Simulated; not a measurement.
# Is the response still linear at 0.25 V/Å? 1T-ZnBr2 monolayer

The dipole of a slab grows in proportion to a weak field along its normal. Does the weak-field slope carry to a strong field?

**Method.** Plane waves with PAW datasets (the program's set soft_2), RPBE-D3(BJ); atoms held at their relaxed places, 18 Å of vacuum, dipole correction, cell area 11.14 Å², 18×18 k-points, smearing 0.02585 eV. Without field the slab has a gap of 3.60 eV.

| run | field (V/Å) | dipole (e·Å) |
| --- | --- | --- |
| run 1 | −0.03 | −0.00861 |
| run 2 | 0.00 | 0.00000 |
| run 3 | 0.03 | 0.00861 |
| run 4 | 0.25 | ? |

Q: Estimate the withheld value from the rows shown.

A least-squares line through the 3 rows shown has slope 0.287000 and intercept 0.000000; no row lies more than 0.00001 e·Å off it. A perfect conductor with that slope would be 180.95 × 0.28700 / 11.14 = 4.66 Å thick. At 0.25 it gives 0.287000 × 0.25 + 0.000000 = 0.07175 e·Å, beyond the rows fitted. Rounding and scatter of the rows alone allow about ±0.00004 e·Å there.

The run itself gives 0.07178 e·Å: a miss of +0.00003 e·Å. That is under 1 % of the induced dipole, so the response is still linear.

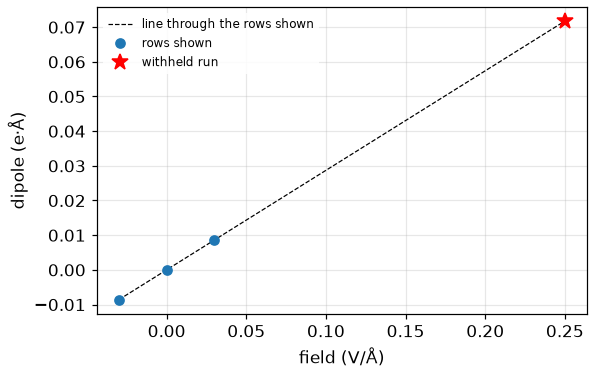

The fit and the withheld run.

**Limits.** Ions are held, so this is the electronic response. Of the series that stay linear within 1 %, this collection keeps about one in seven, and it keeps all that bend.

Measured cost of this study's runs, whether or not they are used above (ZnBr2, 3 atoms, cutoff 420 eV), all on 4 threads of Arm Neoverse V2, shared host:

| run | level | k-mesh | runs | wall time |
| --- | --- | --- | --- | --- |
| cell relaxation | RPBE-D3(BJ) | 12×12×1 | 1 | 11 s |
| SCF, bands and DOS | RPBE-D3(BJ) | 18×18×1 | 2 | 12 to 13 s each |
| SCF and bands | RPBE-D3(BJ) | 18×18×1 | 4 | 7.6 to 7.8 s each |
| relaxation of atoms | RPBE-D3(BJ) | 12×12×1 | 2 | 5.6 s each |
| SCF and bands | PBE, spin-orbit | 12×12×1 | 2 | 24 to 30 s each |
